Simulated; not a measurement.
# P3Ir: a trial structure relaxed

Aim: relax P3Ir from this start, ScCl3 type (R-3, No. 148), and see where it ends.

Program: an electronic-structure code. Level of theory: DFT PBE, scalar-relativistic, plane waves, PAW. These are calculated values, not measurements.

## Step 1: Starting point

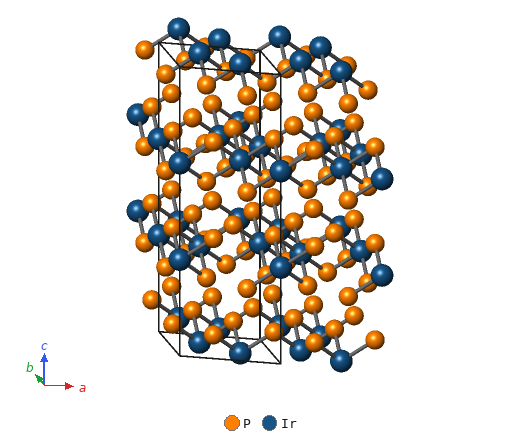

Start, viewed slightly off an axis; phosphorus orange, iridium blue. 2×2×1 cells are drawn. The cell drawn here is the conventional one.

As a file:

```
P Ir
1.0
     2.75775    1.59219    5.12039
    -2.75775    1.59219    5.12039
     0.00000   -3.18438    5.12039
P Ir
6 2
Direct
  0.08200 0.41530 0.74870
  0.74870 0.08200 0.41530
  0.41530 0.74870 0.08200
  0.91800 0.58470 0.25130
  0.25130 0.91800 0.58470
  0.58470 0.25130 0.91800
  0.33330 0.33330 0.33330
  0.66670 0.66670 0.66670
```

## Step 2: Probe: one point at the start

Input file input.yaml:

```yaml
crystal:
  lattice:
    - [2.7577505544, 1.5921880249, 5.1203898266]
    - [-2.7577505544, 1.5921880249, 5.1203898266]
    - [0.0, -3.1843760499, 5.1203898266]
  atoms:
    - { symbol: P, position: [0.082, 0.4153, 0.7487] }
    - { symbol: P, position: [0.7487, 0.082, 0.4153] }
    - { symbol: P, position: [0.4153, 0.7487, 0.082] }
    - { symbol: P, position: [0.918, 0.5847, 0.2513] }
    - { symbol: P, position: [0.2513, 0.918, 0.5847] }
    - { symbol: P, position: [0.5847, 0.2513, 0.918] }
    - { symbol: Ir, position: [0.3333, 0.3333, 0.3333] }
    - { symbol: Ir, position: [0.6667, 0.6667, 0.6667] }
basis:
  ecutwfc: 420
kpoints:
  mp_grid: { grid: [6, 6, 6] }
hamiltonian:
  xc: pbe
scf:
  occupations: { method: gaussian, width: 0.1 }
  lower_state_search: "off"
output:
  forces: true
  stress: true
  eigenvalues: true
```

Command:

```sh
$ dft run input.yaml --threads 1 --pin off --max-ram 2560MiB --backend cpu --events-out ev --progress --plain --runs-dir out
```

Standard output:

```text
Warning: RAYON_NUM_THREADS=1 ignored (pool sized by the plan → 1); use --threads N
Engine: dft, aarch64-unknown-linux-gnu
Pseudopotentials: kind: paw
Pseudopotential: P, paw, valence charge 5, recommended cutoff 420 eV (normal), P.paw
Pseudopotential: Ir, paw, valence charge 17, recommended cutoff 420 eV (normal), Ir.paw
Functional definition: PBE
  parameter kappa = 0.804
  parameter beta = 0.06672455060314922
  exchange = pbe_x(kappa = kappa, mu = beta*pi^2/3)
  correlation = pbe_c(beta = beta)
Crystal: 8 atoms, lattice volume = 134.897 Å³
Basis set: ecut = 420 eV, 2633 PW (Γ), exchange–correlation on 90×90×90 points (8 copies of the dense FFT grid, shifted against one another)
Bands: 40, of which v1, the nominal top of the filled ones, is band 32 counted from 1 (31 counted from 0)
Symmetry: 6 space group operations
Space group: R-3 (ITA 148), of the structure as read, at distance tolerance 5.1e-5 Å
k-points: 40 of 216
Non-local potential: P, projectors of the file, l = 0: 2, l = 1: 2, l = 2: 2
Non-local potential: Ir, projectors of the file, l = 0: 3, l = 1: 2, l = 2: 2, l = 3: 1
PAW form: soft (Blöchl's): semilocal exchange-correlation on the pseudo side does not see the compensation charge
PAW one-centre angular grid: P, 110 points (default); XC on 64 Gauss nodes
PAW one-centre angular grid: Ir, 590 points (default); XC on 64 Gauss nodes
Initial density: superposition of atomic densities (neutral atoms: chi_scale 0, normalization atom), corrected by the library's trained network
Initial wavefunctions: pseudopotential atomic-orbital guess
Functional: x = pbe(κ = 0.804, μ = 0.2195149727645171), c = pbe(β = 0.06672455060314922)
SCF iter   1: F=—  HF=-28400.163946 eV  |F-HF|=—  |Δ(HF+E_count)|=         —  Δρ=7.70e-3  dr2=1.01e-1  ethr=1.77e-3  ⟨swp⟩=9.2  Hψ=7851  notcnv=0
preconditioner: auto → Kerker (q_TF=auto, 2.409 Å⁻¹)  [metal: Δε(μ)=0.020 eV  Ē_g=7.665 eV  σ=0.100 eV  W_gap=0.11  n_scr=26 (ndim 8)  ℏωp=22.2 eV  f_vac=0.000  D(μ)=4.19/eV (n_scr^D=26)]
SCF iter   2: F=—  HF=-28400.148668 eV  |F-HF|=—  |Δ(HF+E_count)|=   1.53e-2  Δρ=4.03e-3  dr2=2.48e-2  ethr=1.57e-4  ⟨swp⟩=1.0  Hψ=1921  notcnv=0  defer=1
SCF iter   3: F=—  HF=-28400.144195 eV  |F-HF|=—  |Δ(HF+E_count)|=   4.47e-3  Δρ=5.26e-4  dr2=5.01e-4  ethr=3.88e-5  ⟨swp⟩=2.1  Hψ=2354  notcnv=0  defer=1
SCF iter   4: F=—  HF=-28400.144236 eV  |F-HF|=—  |Δ(HF+E_count)|=   4.07e-5  Δρ=1.60e-4  dr2=9.32e-5  ethr=7.82e-7  ⟨swp⟩=2.1  Hψ=2521  notcnv=0  defer=1
SCF iter   5: F=—  HF=-28400.144381 eV  |F-HF|=—  |Δ(HF+E_count)|=   1.45e-4  Δρ=4.94e-5  dr2=7.70e-6  ethr=1.46e-7  ⟨swp⟩=2.1  Hψ=2021  notcnv=0  defer=1
SCF iter   6: F=—  HF=-28400.144380 eV  |F-HF|=—  |Δ(HF+E_count)|=   1.23e-6  Δρ=1.09e-5  dr2=2.41e-7  ethr=1.20e-8  ⟨swp⟩=2.0  Hψ=2410  notcnv=0  defer=1
SCF iter   7: F=-28400.144380 eV  HF=-28400.144380 eV  |F-HF|=8.00e-10  |Δ(HF+E_count)|=   4.96e-9  Δρ=3.03e-6  dr2=1.74e-8  ethr=1.56e-10  ⟨swp⟩=10.6  Hψ=7140  notcnv=0
SCF 1 converged in 7 iterations: F = -28400.144380 eV  dr2 = 1.74e-8
SCF converged after 7 iterations
Free energy (F): -28400.144380 eV
Harris-Foulkes:  -28400.144380 eV  (|F-HF|=8.00e-10)
Internal energy: -28400.123936 eV  (E = F + TS)
E sigma→0 (E₀):  -28400.134158 eV
Entropy (-TS):   -0.020444 eV (-2.555 meV/atom)
Fermi energy:    11.665133 eV
--- Per-component energies (eV) ---
  E_band       = -502.753702
  E_kinetic    = 1683.763478
  E_local      = -5611.566497  (includes V_loc(G=0)·N_el)
  E_nonlocal   = 351.201734
  E_hartree    = 2278.148293
  E_xc         = -908.526772
  E_vxc        = -970.028791  (∫ρ·V_xc dr)
  E_paw        = -21865.425350  (= ΣΔE_a)
  E_vpaw       = -512.423659  (= ΣTr[D̂ρ^β])
  E_aug_tail   = 0.000145  (compensation charges beyond the density's cutoff)
  E_ewald      = -4327.718967
  E_smearing   = -0.020444  (= −TS)
  E_closure    = 0.000000  (closes the sum)
  Σ components = -28400.144380   (vs F -28400.144380, Δ=0.00e0)
--- Forces (eV/Å), atoms counted from 1 ---
  atom   1  P      1.50972092    -2.08884524     3.26097477
  atom   2  P      1.05413258     2.35187930     3.26097477
  atom   3  P     -2.56385351    -0.26303405     3.26097477
  atom   4  P     -1.50972092     2.08884524    -3.26097477
  atom   5  P     -1.05413258    -2.35187930    -3.26097477
  atom   6  P      2.56385351     0.26303405    -3.26097477
  atom   7  Ir     0.00000000     0.00000000    -0.11432574
  atom   8  Ir    -0.00000000    -0.00000000     0.11432574
  max |Σ_I F_I| component: 1.36e-15 eV/Å
--- Stress (GPa, compression-positive) ---
       27.901164       0.000000       0.000000
       -0.000000      27.901164       0.000000
        0.000000       0.000000      15.381646
  P = ⅓ Tr σ = 23.7280 GPa (237.280 kbar)
--- Band table (eV; the first three rows and the last of 40) ---
  k-point 0: bands = ["-81.3824", "-81.3796", "-38.4623", "-38.4623", "-38.4027", "-38.4005", "-38.4005", "-38.3895", "-2.7391", "0.8006", "0.8006", "1.5440", "1.5440", "1.5732", "4.1594", "5.0296", "5.0296", "5.2459", "5.7901", "5.7901", "6.5017", "6.5017", "7.0168", "8.3057", "8.3057", "8.5308", "9.1330", "9.2127", "9.5744", "9.5744", "10.1100", "11.4797", "11.4797", "13.0399", "13.0399", "14.0784", "14.0784", "14.1859", "16.1329", "16.1329"]
  k-point 1: bands = ["-81.3822", "-81.3798", "-38.4633", "-38.4591", "-38.4037", "-38.4019", "-38.3994", "-38.3903", "-2.5516", "0.6325", "0.7790", "1.1856", "1.3270", "1.7736", "4.3527", "4.7253", "5.0387", "5.1103", "5.8171", "6.2131", "6.4403", "6.6831", "7.3119", "7.8189", "8.3043", "8.5085", "9.0124", "9.2951", "9.8415", "10.2628", "10.4139", "11.4333", "11.6630", "12.8163", "13.0549", "13.4958", "13.9240", "14.2746", "15.6912", "15.8747"]
  k-point 2: bands = ["-81.3818", "-81.3802", "-38.4653", "-38.4512", "-38.4116", "-38.4000", "-38.3974", "-38.3923", "-2.0171", "0.0911", "0.4024", "0.7933", "1.3594", "1.8148", "4.2293", "4.7231", "5.2460", "5.3377", "5.8932", "6.3778", "6.4711", "7.0076", "7.1742", "7.5957", "8.0635", "8.4707", "8.9358", "10.0180", "10.4010", "10.7944", "11.0130", "11.6725", "11.9175", "12.3041", "12.5573", "12.9364", "13.6916", "14.2421", "15.4170", "15.8739"]
  k-point 39: bands = ["-81.3824", "-81.3796", "-38.4623", "-38.4623", "-38.4027", "-38.4005", "-38.4005", "-38.3895", "-2.1798", "-0.1584", "0.8361", "0.8361", "1.4924", "1.4924", "4.9464", "5.0576", "5.0576", "5.7634", "5.7921", "5.7921", "6.5887", "6.5887", "7.2738", "8.0232", "8.0232", "9.1498", "9.2786", "9.6910", "10.0139", "10.0139", "10.2584", "12.0660", "12.0660", "12.1856", "12.1856", "12.8320", "13.6954", "13.6954", "15.1930", "15.1930"]
```

Run time: 12 s. Hardware: 1 thread of Arm Neoverse V1, shared host; peak memory 0.47 GiB.

Read-out: pressure 23.7 GPa, largest force 4.16 eV/Å, gap on this mesh none (metal). With stress or forces this large, a rough relaxation on a coarse mesh goes ahead of the careful one.

(Part 1 of 3 ends here.)
